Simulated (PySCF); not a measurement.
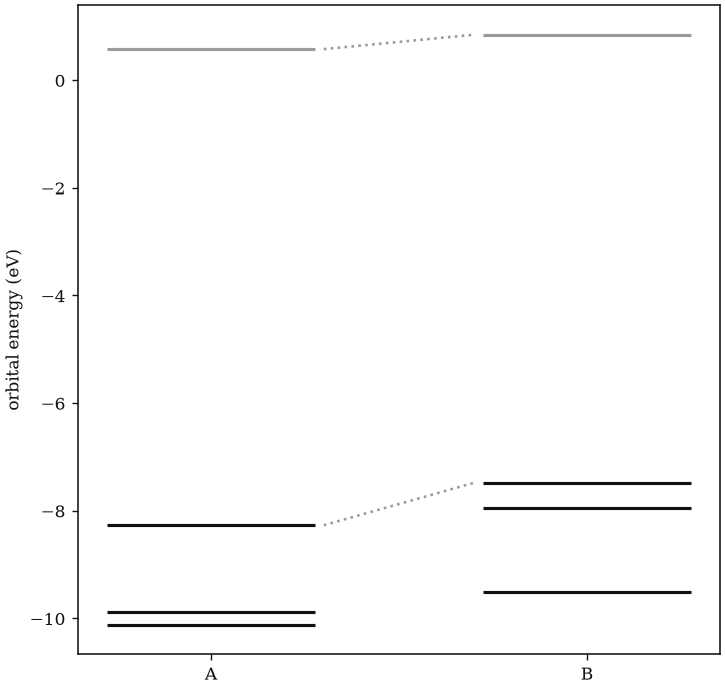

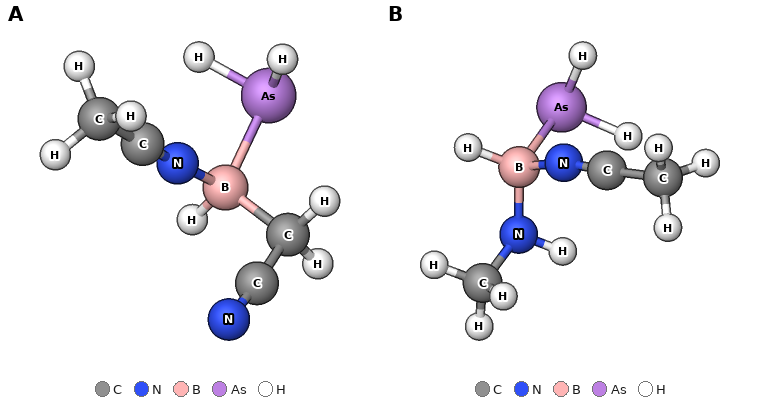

Related molecules: A is C₄H₈AsBN₂, SMILES CC#[N+][B@@H-]([AsH2])CC#N; B is C₃H₁₀AsBN₂, SMILES CC#[N+][B@@H-]([AsH2])NC. Frontier orbital energies, ωB97X-D/def2-SVPD, PySCF 2.14.0, at a GFN2-xTB geometry (no frequency check); drawn are at most three filled levels and, in grey, the LUMO with any level within 0.03 eV of it; dotted lines join the HOMOs and the LUMOs.

What does the change do to the frontier levels?

From A to B the HOMO rises by 0.79 eV and the LUMO rises by 0.27 eV, so the separation goes from 8.85 to 8.33 eV.

Limits of at least one run: empty levels above zero depend strongly on the basis; one conformer of a flexible molecule; the tight-binding geometry is rougher than a DFT one and adds to the error.

Run times: of two timed runs behind this (TDDFT wB97X-D/def2-SVPD; inputs of 16 to 17 atoms), the shorter took 2 min of wall time and the longer 2.4 min, on one thread of Arm Neoverse N1. The hosts were shared with other jobs, which can slow a run.
